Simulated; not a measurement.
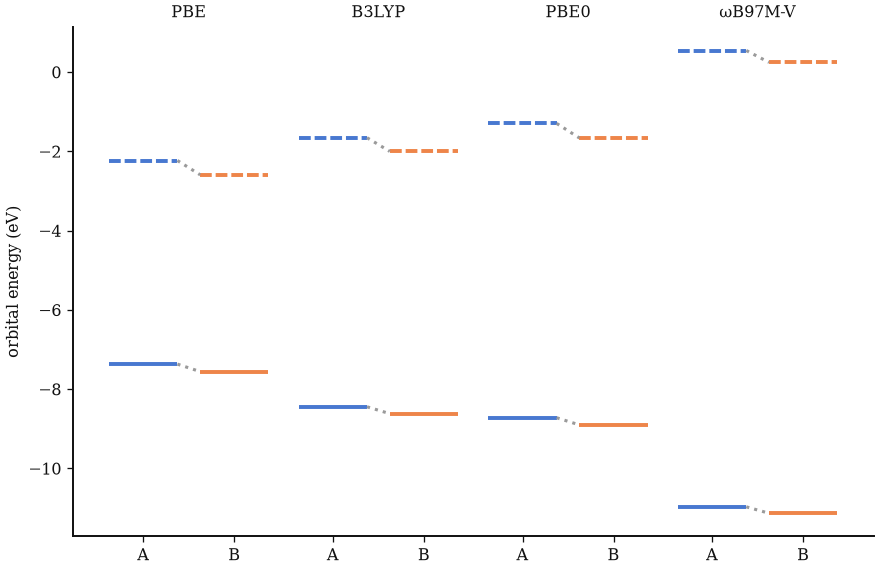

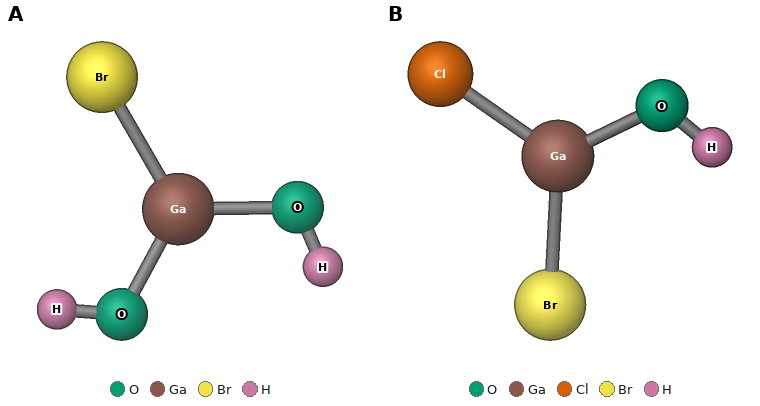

One change: A, GaH₂O₂Br (SMILES [OH][Ga]([OH])[Br]), becomes B, GaHOBrCl (SMILES [OH][Ga]([Cl])[Br]). OH on Ga is replaced by Cl. HOMO (solid) and LUMO (dashed) computed in def2-TZVPP at PBE0-D4/def2-TZVP geometries, both minima by their frequencies, gas phase. Empty levels above zero depend strongly on the basis.

Question: What does the change do to HOMO and LUMO?

Answer: PBE: the HOMO falls by 0.19 eV, the LUMO falls by 0.36 eV, and the separation goes from 5.14 to 4.97 eV. B3LYP: the HOMO falls by 0.17 eV, the LUMO falls by 0.34 eV, and the separation goes from 6.79 to 6.62 eV. PBE0: the HOMO falls by 0.18 eV, the LUMO falls by 0.37 eV, and the separation goes from 7.43 to 7.24 eV. ωB97M-V: the HOMO falls by 0.16 eV, the LUMO falls by 0.30 eV, and the separation goes from 11.51 to 11.38 eV.

Question: Do the functionals agree on the effect?

Answer: They agree on the direction for both levels; the HOMO shift lies between −0.19 and −0.16 eV and the LUMO shift between −0.37 and −0.30 eV, while the separations themselves differ by up to 6.4 eV between functionals.
